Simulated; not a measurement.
# How fast states decay through NbCu3TeSeS2

Aim: relax a made-up compound, NbCu3TeSeS2, and see how good a tunnel barrier it would be. It is built by putting Te for part of the Se in the NbCu3Se2S2 structure of space group Cmm2, with the volume rescaled by atomic radii. The parent structure comes from the Materials Project.

Method: r2SCAN DFT, plane waves, PAW files, in the first sound run; inputs show where later runs differ.

The structure was built from a prototype and need not be the compound's stable phase.

## Step 1: The starting structure

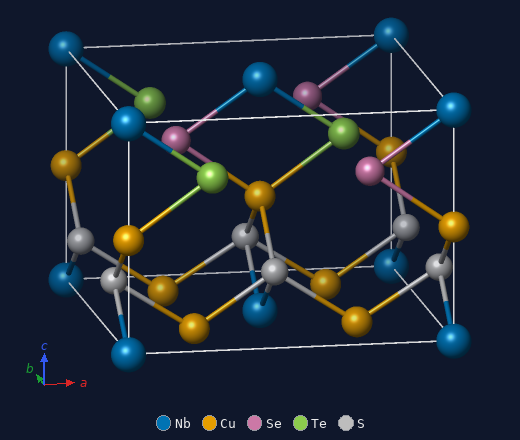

Start, viewed slightly off an axis; niobium blue, copper orange, selenium pink, tellurium green, sulfur light grey. This picture shows the conventional cell, with its axes. Some periodic images of atoms are drawn too.

## Step 2: Relaxing the new crystal

The substituted atoms don't fit the parent's cell, so cell and atoms relax together. A small smearing keeps the run stable in case the gap closes on the way.

Input file input.yaml:

```yaml
crystal:
  lattice:
    - [3.9609239064, -4.0689182609, 0.0]
    - [3.9609239064, 4.0689182609, 0.0]
    - [0.0, 0.0, 5.6745137668]
  atoms:
    - { symbol: Nb, position: [0.0, 0.0, 0.99759] }
    - { symbol: Cu, position: [0.5, 0.0, 0.014948] }
    - { symbol: Cu, position: [0.0, 0.5, 0.014948] }
    - { symbol: Cu, position: [0.0, 0.0, 0.492275] }
    - { symbol: Se, position: [0.742103, 0.742103, 0.748384] }
    - { symbol: Te, position: [0.257897, 0.257897, 0.748384] }
    - { symbol: S, position: [0.235065, 0.764935, 0.241735] }
    - { symbol: S, position: [0.764935, 0.235065, 0.241735] }
kpoints:
  mp_grid: { grid: [4, 4, 4] }
scf:
  occupations: { method: gaussian, width: 0.03 }
hamiltonian:
  xc: r2scan
output:
  forces: true
  stress: true
relax:
  f_tol: 0.02
  max_steps: 60
  cell: {}
```

The run is started by

```
$ dft run input.yaml --threads 2 --pin off --max-ram 4096MiB --backend cpu --events-out ev --progress --plain --runs-dir out
```

Numbers of over 12 decimals in the logs are rounded to 6 here.

The program printed:

```text
Engine: dft, x86_64-unknown-linux-gnu
Pseudopotentials: kind: paw
Pseudopotential: Nb, paw, valence charge 13, recommended cutoff 500 eV (meta_gga), Nb.paw
Pseudopotential: Cu, paw, valence charge 19, recommended cutoff 500 eV (meta_gga), Cu.paw
Pseudopotential: Se, paw, valence charge 16, recommended cutoff 500 eV (meta_gga), Se.paw
Pseudopotential: Te, paw, valence charge 16, recommended cutoff 500 eV (meta_gga), Te.paw
Pseudopotential: S, paw, valence charge 6, recommended cutoff 500 eV (meta_gga), S.paw
Functional definition: r2SCAN
  parameter k0 = 0.174
  parameter k1 = 0.065
  parameter a1 = 4.9479
  exchange = r2scan_x(k0 = k0, k1 = k1, a1 = a1)
  correlation = r2scan_c
Crystal: 8 atoms, lattice volume = 182.909 Å³
Basis set: ecut = 500 eV, 4653 PW (Γ), exchange–correlation on 180×180×180 points (64 copies of the dense FFT grid, shifted against one another)
Bands: 69, of which v1, the nominal top of the filled ones, is band 57 counted from 1 (56 counted from 0)
Symmetry: 2 space group operations
Space group: Cm (ITA 8), of the structure as read, at distance tolerance 5.7e-5 Å
k-points: 24 of 64 (time reversal used)
Non-local potential: Nb, projectors of the file, l = 0: 3, l = 1: 2, l = 2: 2, l = 3: 1
Non-local potential: Cu, projectors of the file, l = 0: 3, l = 1: 2, l = 2: 3, l = 3: 1
Non-local potential: Se, projectors of the file, l = 0: 2, l = 1: 2, l = 2: 3, l = 3: 1
Non-local potential: Te, projectors of the file, l = 0: 2, l = 1: 2, l = 2: 2, l = 3: 2
Non-local potential: S, projectors of the file, l = 0: 2, l = 1: 2, l = 2: 2
PAW form: soft (Blöchl's): semilocal exchange-correlation on the pseudo side does not see the compensation charge
PAW frozen core: Nb, regenerated for the run's functional (the file was generated under x = pbe(κ = 0.804, μ = 0.219515), c = pbe(β = 0.066725))
PAW frozen core: Cu, regenerated for the run's functional (the file was generated under x = pbe(κ = 0.804, μ = 0.219515), c = pbe(β = 0.066725))
PAW frozen core: Se, regenerated for the run's functional (the file was generated under x = pbe(κ = 0.804, μ = 0.219515), c = pbe(β = 0.066725))
PAW frozen core: Te, regenerated for the run's functional (the file was generated under x = pbe(κ = 0.804, μ = 0.219515), c = pbe(β = 0.066725))
PAW frozen core: S, regenerated for the run's functional (the file was generated under x = pbe(κ = 0.804, μ = 0.219515), c = pbe(β = 0.066725))
PAW one-centre angular grid: Nb, 590 points (default); XC on 160 Gauss nodes
PAW one-centre angular grid: Cu, 590 points (default); XC on 160 Gauss nodes
PAW one-centre angular grid: Se, 590 points (default); XC on 160 Gauss nodes
PAW one-centre angular grid: Te, 590 points (default); XC on 160 Gauss nodes
PAW one-centre angular grid: S, 302 points (default); XC on 160 Gauss nodes
Initial density: superposition of atomic densities (neutral atoms: chi_scale 0, normalization atom), corrected by the library's trained network
Initial wavefunctions: pseudopotential atomic-orbital guess
Functional: x = r2scan, c = r2scan; τ floored in thin density (d = 2e-4 eV/Å³)
SCF iter   1: F=—  HF=-38746.563371 eV  |F-HF|=—  |Δ(HF+E_count)|=         —  Δρ=2.67e-2  dr2=1.12e0  dr2_τ=5.54e-2  ethr=1.77e-3  ⟨swp⟩=6.6  Hψ=6511  notcnv=0  defer=11
preconditioner: auto → Resta (q_TF=auto, 2.522 Å⁻¹)  ε∞=7.2  [insulator: Δε(μ)=1.707 eV  Ē_g=8.690 eV  σ=0.030 eV  W_gap=1.00  n_scr=56 (ndim 8)  ℏωp=21.6 eV  f_vac=0.167  D(μ)=0.00/eV (n_scr^D=0)  ε∞_Penn≈7.2]
SCF iter   2: F=—  HF=-38746.605248 eV  |F-HF|=—  |Δ(HF+E_count)|=   4.19e-2  Δρ=2.50e-2  dr2=8.34e-1  dr2_τ=4.31e-2  ethr=9.81e-4  ⟨swp⟩=2.7  Hψ=2627  notcnv=0  defer=157
SCF iter   3: F=—  HF=-38746.441581 eV  |F-HF|=—  |Δ(HF+E_count)|=   1.64e-1  Δρ=4.57e-3  dr2=2.89e-2  dr2_τ=3.23e-4  ethr=7.31e-4  ⟨swp⟩=2.0  Hψ=2207  notcnv=0  defer=157
SCF iter   4: F=—  HF=-38746.436848 eV  |F-HF|=—  |Δ(HF+E_count)|=   4.73e-3  Δρ=1.14e-3  dr2=1.62e-3  dr2_τ=2.26e-4  ethr=2.53e-5  ⟨swp⟩=2.0  Hψ=2619  notcnv=0  defer=85
automatic band count: iteration 4 solves 66 bands in place of 69: the levels show a gap, and the empty bands left out lie too high to hold charge; the band table lists the bands solved (type scf.n_extra_bands for more)
SCF iter   5: F=—  HF=-38746.437032 eV  |F-HF|=—  |Δ(HF+E_count)|=   1.84e-4  Δρ=7.32e-4  dr2=8.53e-4  dr2_τ=1.60e-5  ethr=1.42e-6  ⟨swp⟩=2.0  Hψ=2397  notcnv=0  defer=85
SCF iter   6: F=—  HF=-38746.437328 eV  |F-HF|=—  |Δ(HF+E_count)|=   2.96e-4  Δρ=6.51e-4  dr2=5.97e-4  dr2_τ=8.57e-6  ethr=7.48e-7  ⟨swp⟩=2.0  Hψ=2785  notcnv=0  defer=85
SCF iter   7: F=—  HF=-38746.437251 eV  |F-HF|=—  |Δ(HF+E_count)|=   7.66e-5  Δρ=3.43e-4  dr2=1.73e-4  dr2_τ=2.37e-6  ethr=5.24e-7  ⟨swp⟩=2.0  Hψ=2795  notcnv=0  defer=85
SCF iter   8: F=—  HF=-38746.437244 eV  |F-HF|=—  |Δ(HF+E_count)|=   7.77e-6  Δρ=6.64e-5  dr2=9.70e-6  dr2_τ=2.16e-7  ethr=1.51e-7  ⟨swp⟩=2.0  Hψ=1916  notcnv=0  defer=85
SCF iter   9: F=—  HF=-38746.437179 eV  |F-HF|=—  |Δ(HF+E_count)|=   6.51e-5  Δρ=3.21e-5  dr2=2.61e-6  dr2_τ=1.83e-7  ethr=8.51e-9  ⟨swp⟩=2.0  Hψ=2553  notcnv=0  defer=85
SCF iter  10: F=—  HF=-38746.437179 eV  |F-HF|=—  |Δ(HF+E_count)|=   3.00e-7  Δρ=1.44e-5  dr2=3.25e-7  dr2_τ=8.76e-9  ethr=2.29e-9  ⟨swp⟩=2.0  Hψ=2554  notcnv=0  defer=85
SCF iter  11: F=—  HF=-38746.437179 eV  |F-HF|=—  |Δ(HF+E_count)|=   1.22e-7  Δρ=1.18e-5  dr2=1.97e-7  dr2_τ=3.64e-9  ethr=8.77e-11  ⟨swp⟩=4.3  Hψ=5485  notcnv=0
SCF iter  12: F=-38746.437179 eV  HF=-38746.437179 eV  |F-HF|=7.48e-8  |Δ(HF+E_count)|=   5.27e-8  Δρ=7.99e-6  dr2=7.65e-8  dr2_τ=4.20e-10  ethr=8.77e-11  ⟨swp⟩=3.0  Hψ=6070  notcnv=0
SCF 1 converged in 12 iterations: F = -38746.437179 eV  dr2 = 7.65e-8
  greatest PAW one-centre occupation: 1.000 electrons in one spin orbital (limit 2), on the Nb atom at site 0 (counted from 0), in its partial waves of l = 0
relax step   1: F+E_penalty+E_count = -38746.43717900 eV  Δ(F+E_penalty+E_count) = +0.000e0 eV  max|allowed force component| = 2.424e0 eV/Å  Δτ_max = 0.0000 Å  P = +0.045 GPa  Ω = 182.909 Å³  (12 SCF iters, dr2 threshold 1.00e-7 eV, accepted)
Crystal: 8 atoms, lattice volume = 181.386 Å³
Basis set: ecut = 500 eV, 4613 PW (Γ), exchange–correlation on 180×180×180 points (64 copies of the dense FFT grid, shifted against one another)
Initial density: handed on by an earlier stage of this run
Initial wavefunctions: those handed on with the density
iter 1 solved again at ethr=1.47e-4 eV; its pass at ethr=3.10e-3 eV (dr2=1.67e-1 eV) is discarded
[...]
SCF iter   2: F=—  HF=-38746.733103 eV  |F-HF|=—  |Δ(HF+E_count)|=   8.93e-2  Δρ=2.31e-3  dr2=6.55e-3  dr2_τ=4.21e-4  ethr=1.62e-5  ⟨swp⟩=2.5  Hψ=3156  notcnv=0
SCF iter   3: F=—  HF=-38746.733047 eV  |F-HF|=—  |Δ(HF+E_count)|=   5.56e-5  Δρ=1.81e-3  dr2=4.53e-3  dr2_τ=9.27e-5  ethr=5.75e-6  ⟨swp⟩=2.0  Hψ=2419  notcnv=0
SCF iter   4: F=—  HF=-38746.732492 eV  |F-HF|=—  |Δ(HF+E_count)|=   5.56e-4  Δρ=5.25e-4  dr2=3.95e-4  dr2_τ=2.42e-5  ethr=3.97e-6  ⟨swp⟩=2.0  Hψ=2246  notcnv=0
SCF iter   5: F=—  HF=-38746.732453 eV  |F-HF|=—  |Δ(HF+E_count)|=   3.93e-5  Δρ=1.69e-4  dr2=4.86e-5  dr2_τ=1.14e-6  ethr=3.46e-7  ⟨swp⟩=2.0  Hψ=2349  notcnv=0
SCF iter   6: F=—  HF=-38746.732469 eV  |F-HF|=—  |Δ(HF+E_count)|=   1.66e-5  Δρ=1.02e-4  dr2=1.71e-5  dr2_τ=1.01e-6  ethr=4.27e-8  ⟨swp⟩=2.0  Hψ=2400  notcnv=0
SCF iter   7: F=—  HF=-38746.732470 eV  |F-HF|=—  |Δ(HF+E_count)|=   1.07e-6  Δρ=9.98e-5  dr2=1.29e-5  dr2_τ=8.84e-8  ethr=1.50e-8  ⟨swp⟩=2.0  Hψ=2952  notcnv=0
SCF iter   8: F=—  HF=-38746.732469 eV  |F-HF|=—  |Δ(HF+E_count)|=   1.56e-6  Δρ=2.73e-5  dr2=1.56e-6  dr2_τ=3.43e-8  ethr=1.13e-8  ⟨swp⟩=2.0  Hψ=1983  notcnv=0
SCF iter   9: F=-38746.732469 eV  HF=-38746.732469 eV  |F-HF|=1.63e-7  |Δ(HF+E_count)|=   5.39e-7  Δρ=1.19e-5  dr2=2.73e-7  dr2_τ=5.66e-9  ethr=7.02e-10  ⟨swp⟩=4.0  Hψ=5126  notcnv=0
SCF 3 converged in 9 iterations: F = -38746.732469 eV  dr2 = 2.73e-7
relax step   3: F+E_penalty+E_count = -38746.73246908 eV  Δ(F+E_penalty+E_count) = -8.710e-2 eV  max|allowed force component| = 3.800e-1 eV/Å  Δτ_max = 0.0390 Å  P = -0.478 GPa  Ω = 180.691 Å³  energy of the carried Pulay correction = +6.009e-4 eV  (9 SCF iters, dr2 threshold 8.00e-7 eV, accepted)
[...]
relax step   4: F+E_penalty+E_count = -38746.74644505 eV  Δ(F+E_penalty+E_count) = -1.398e-2 eV  max|allowed force component| = 1.330e-1 eV/Å  Δτ_max = 0.0224 Å  P = +0.165 GPa  Ω = 180.172 Å³  energy of the carried Pulay correction = +7.427e-4 eV  (9 SCF iters, dr2 threshold 8.00e-7 eV, accepted)
[...]
relax step   5: F+E_penalty+E_count = -38746.74811104 eV  Δ(F+E_penalty+E_count) = -1.666e-3 eV  max|allowed force component| = 5.334e-2 eV/Å  Δτ_max = 0.0199 Å  P = -0.159 GPa  Ω = 180.220 Å³  energy of the carried Pulay correction = +7.296e-4 eV  (7 SCF iters, dr2 threshold 8.00e-7 eV, accepted)
[...]
relax step   6: F+E_penalty+E_count = -38746.74865419 eV  Δ(F+E_penalty+E_count) = -5.431e-4 eV  max|allowed force component| = 2.483e-3 eV/Å  Δτ_max = 0.0075 Å  P = +0.000 GPa  Ω = 180.172 Å³  energy of the carried Pulay correction = +7.428e-4 eV  (8 SCF iters, dr2 threshold 1.78e-7 eV, accepted)
Initial wavefunctions: pseudopotential atomic-orbital guess (no wavefunctions were taken with the density)
iter 1 solved again at ethr=4.10e-7 eV; its pass at ethr=3.10e-3 eV (dr2=4.67e-4 eV) is discarded
SCF iter   1: F=—  HF=-38746.748058 eV  |F-HF|=—  |Δ(HF+E_count)|=         —  Δρ=6.13e-5  dr2=5.02e-7  dr2_τ=2.02e-6  ethr=4.10e-7  ⟨swp⟩=3.1  Hψ=11243  notcnv=0
eigensolver tolerance schedule: the retry pair's looser diagonalisation over-reported the residual by 929.45 of it (diagonalisation noise at 0.14 of the residual, at the tolerance the schedule requests for it); recorded, not acted on — ethr = c·dr2/N_el stays at c = 1.0e-1
preconditioner: auto → Resta (q_TF=auto, 2.528 Å⁻¹)  ε∞=7.5  [insulator: Δε(μ)=1.414 eV  Ē_g=8.528 eV  σ=0.030 eV  W_gap=1.00  n_scr=56 (ndim 8)  ℏωp=21.8 eV  f_vac=0.154  D(μ)=0.00/eV (n_scr^D=0)  ε∞_Penn≈7.5]
SCF iter   2: F=—  HF=-38746.748032 eV  |F-HF|=—  |Δ(HF+E_count)|=   2.59e-5  Δρ=3.85e-5  dr2=6.84e-7  dr2_τ=4.44e-7  ethr=4.40e-10  ⟨swp⟩=2.5  Hψ=3165  notcnv=0
SCF iter   3: F=—  HF=-38746.748037 eV  |F-HF|=—  |Δ(HF+E_count)|=   5.09e-6  Δρ=2.29e-5  dr2=5.91e-7  dr2_τ=5.26e-8  ethr=4.40e-10  ⟨swp⟩=2.0  Hψ=3024  notcnv=0
SCF iter   4: F=—  HF=-38746.748038 eV  |F-HF|=—  |Δ(HF+E_count)|=   2.74e-7  Δρ=2.31e-6  dr2=4.95e-9  dr2_τ=3.36e-10  ethr=4.40e-10  ⟨swp⟩=2.0  Hψ=2234  notcnv=0
SCF iter   5: F=—  HF=-38746.748038 eV  |F-HF|=—  |Δ(HF+E_count)|=   3.11e-9  Δρ=1.33e-6  dr2=2.03e-9  dr2_τ=2.90e-10  ethr=4.34e-12  ⟨swp⟩=2.0  Hψ=2825  notcnv=0
SCF iter   6: F=—  HF=-38746.748038 eV  |F-HF|=—  |Δ(HF+E_count)|=   2.38e-9  Δρ=2.87e-7  dr2=2.21e-10  dr2_τ=3.00e-11  ethr=1.78e-12  ⟨swp⟩=2.0  Hψ=2269  notcnv=0
SCF iter   7: F=-38746.748038 eV  HF=-38746.748038 eV  |F-HF|=1.46e-11  |Δ(HF+E_count)|=  1.38e-10  Δρ=1.32e-7  dr2=3.07e-11  dr2_τ=2.22e-12  ethr=1.00e-12  ⟨swp⟩=5.0  Hψ=6036  notcnv=0
SCF 7 converged in 7 iterations: F = -38746.748038 eV  dr2 = 3.07e-11
relax step   7: F+E_penalty+E_count = -38746.74803762 eV  Δ(F+E_penalty+E_count) = +6.166e-4 eV  max|allowed force component| = 2.495e-3 eV/Å  Δτ_max = 0.0000 Å  P = -0.003 GPa  Ω = 180.172 Å³  stress off target by 1.19e-2 GPa  SCF on the basis re-selected at this cell (its energy is not comparable with the rows above)  (7 SCF iters)
basis re-selected at this cell: Δ(F+E_penalty+E_count) = +6.166e-4 eV, ΔP = -0.004 GPa vs the last step (what re-selecting the basis moved, of the pressure what is left beyond the Pulay correction that the steps carried, after the strain that the cell walked since its last selection, with what the two solves' SCF thresholds leave and, on support functions, any second-order correction that the steps lacked; it is no m [...]
SCF converged after 7 iterations
Free energy (F): -38746.748038 eV
Harris-Foulkes:  -38746.748038 eV  (|F-HF|=1.46e-11)
Internal energy: -38746.748038 eV  (E = F + TS)
E sigma→0 (E₀):  -38746.748038 eV
Fermi energy:    8.770101 eV
--- Per-component energies (eV) ---
  E_band       = -2487.291446
  E_kinetic    = 1804.709978
  E_local      = -24069.389481  (includes V_loc(G=0)·N_el)
  E_nonlocal   = 473.890135
  E_hartree    = 11028.920140
  E_xc         = -814.909233
  E_vxc        = -1012.287471  (∫ρ·V_xc dr)
  E_paw        = -15970.271632  (= ΣΔE_a)
  E_vpaw       = -1804.273411  (= ΣTr[D̂ρ^β])
  E_aug_tail   = 0.000214  (compensation charges beyond the density's cutoff)
  E_vtau       = 62.217978  (kinetic-family band-sum trace: ∫τ·v_τ [+ j·A + Jᵃ·Aᵃ] dr)
  E_ewald      = -11196.902957
  E_core_change = -2.795203  (= ΣΔE_core)
  E_smearing   = -0.000000  (= −TS)
  E_closure    = -0.000000  (closes the sum)
  Σ components = -38746.748038   (vs F -38746.748038, Δ=0.00e0)
--- Forces (eV/Å), atoms counted from 1 ---
  atom   1  Nb     0.00160281    -0.00000000     0.00061006
  atom   2  Cu     0.00010673    -0.00026921    -0.00163061
  atom   3  Cu     0.00010673     0.00026921    -0.00163061
  atom   4  Cu     0.00011960     0.00000000    -0.00067059
  atom   5  Se    -0.00249445     0.00000000    -0.00082110
  atom   6  Te     0.00080659    -0.00000000     0.00124893
  atom   7  S     -0.00012361     0.00069642     0.00144641
  atom   8  S     -0.00012361    -0.00069642     0.00144641
  max |Σ_I F_I| component: 1.11e-6 eV/Å
--- Stress (GPa, compression-positive) ---
       -0.011172       0.000000       0.002946
        0.000000       0.001185      -0.000000
        0.002946      -0.000000       0.000212
  P = ⅓ Tr σ = -0.0033 GPa (-0.033 kbar)
--- Relaxed structure (6 steps of the walk, 6 accepted, 1 SCFs on fresh bases) ---
  F+E_penalty+E_count = -38746.74803762 eV   max|allowed force component| = 2.495e-3 eV/Å   (the final SCF, on the basis selected at the relaxed cell)
  cell:  # Å, volume = 180.1716 Å³
    - [3.917153, -4.080879, 0.058494]
    - [3.917153, 4.080879, 0.058494]
    - [0.083799, 0, 5.636745]
  atoms:
    - { symbol: Nb, position: [-0.00226036, -0.00226036, 1.000971] }
    - { symbol: Cu, position: [0.499354, -0.00333778, 0.017367] }
    - { symbol: Cu, position: [-0.00333778, 0.499354, 0.017367] }
    - { symbol: Cu, position: [-0.0044989, -0.0044989, 0.493063] }
    - { symbol: Se, position: [0.744007, 0.744007, 0.761580] }
    - { symbol: Te, position: [0.277683, 0.277683, 0.727555] }
    - { symbol: S, position: [0.224235, 0.764817, 0.241048] }
    - { symbol: S, position: [0.764817, 0.224235, 0.241048] }
```

Wall time 73 s (2 threads of AMD EPYC 9R45, shared host); peak memory 1 GiB.

The steps of the relaxation:

```
step  energy less that of the first step (eV)  largest force component (eV/Å)  pressure (GPa)  volume (Å³)
   1                                   0.0000                          2.4243            0.04       182.91
   2                                  -0.2082                          1.3032           -1.17       181.39
   3                                  -0.2953                          0.3800           -0.48       180.69
   4                                  -0.3093                          0.1330            0.17       180.17
   5                                  -0.3109                          0.0533           -0.16       180.22
   6                                  -0.3115                          0.0025            0.00       180.17
  7*                                  -0.3109                          0.0025            0.00       180.17
```

Relaxation steps marked * repeat the geometry before them on a plane-wave basis chosen anew for their cell, so energy and pressure can jump there.

The run keeps the 2 symmetry operations that it works with, so distortions that break them were not tested.

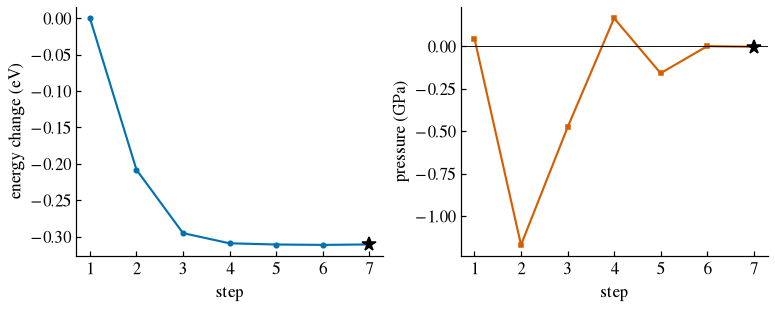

Energy and pressure along the relaxation. Stars mark steps on a basis chosen anew.

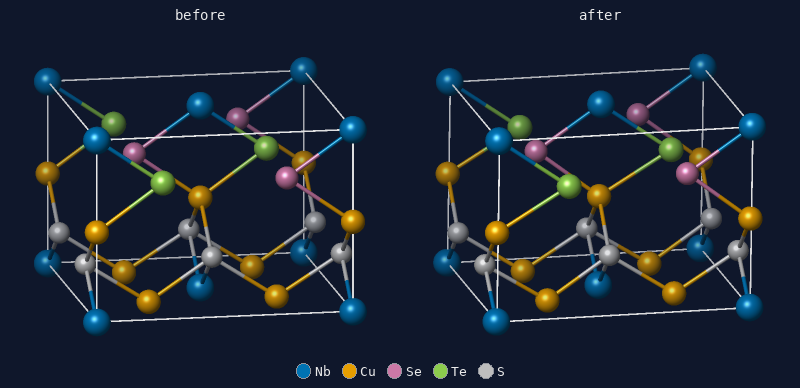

The structure before and after the relaxation, drawn at the same scale.

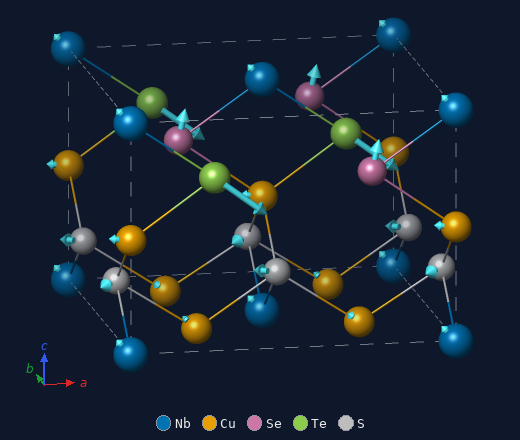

Displacements in the relaxation, exaggerated, measured against the changing cell; the longest in the cell stands for 0.19 Å. Some periodic images of atoms are drawn too.

```
     cell as run  before  after  change
           a (Å)   5.678  5.657  -0.4 %
           b (Å)   5.678  5.657  -0.4 %
           c (Å)   5.675  5.637  -0.7 %
           α (°)   90.00  88.82  -1.3 %
           β (°)   90.00  88.82  -1.3 %
           γ (°)   91.54  92.34  +0.9 %
volume (Å³/atom)   22.86  22.52  -1.5 %
```

The atoms that moved most (Å, as changes of fractional coordinates times the final cell):

```
atom      dx      dy      dz  length
 Te6   0.153   0.000  -0.115   0.192
 Se5   0.016   0.000   0.075   0.076
  S8  -0.043  -0.044  -0.005   0.061
  S7  -0.043   0.044  -0.005   0.061
 Cu4  -0.035   0.000   0.004   0.035
 Nb1  -0.017   0.000   0.019   0.026
 Cu3  -0.015   0.011   0.013   0.023
 Cu2  -0.015  -0.011   0.013   0.023
```

Numbers from this step:

- free energy: -38746.7480 eV
- Fermi energy: 8.770 eV
- pressure: -0.003258 GPa

The largest force component on a free atom ends at 0.0025 eV/Å.

(Continued in part 2 of 3.)

[Logs are printed without paths, hosts, clocks, repeated set-up lines and the standing remarks that a program may print on its own settings, such as how far it seeks lower states.]

[Hosts, paths, dates, database ids (printed as entryN), source tags and the programs' standing remarks are cut or masked in the printed files.]
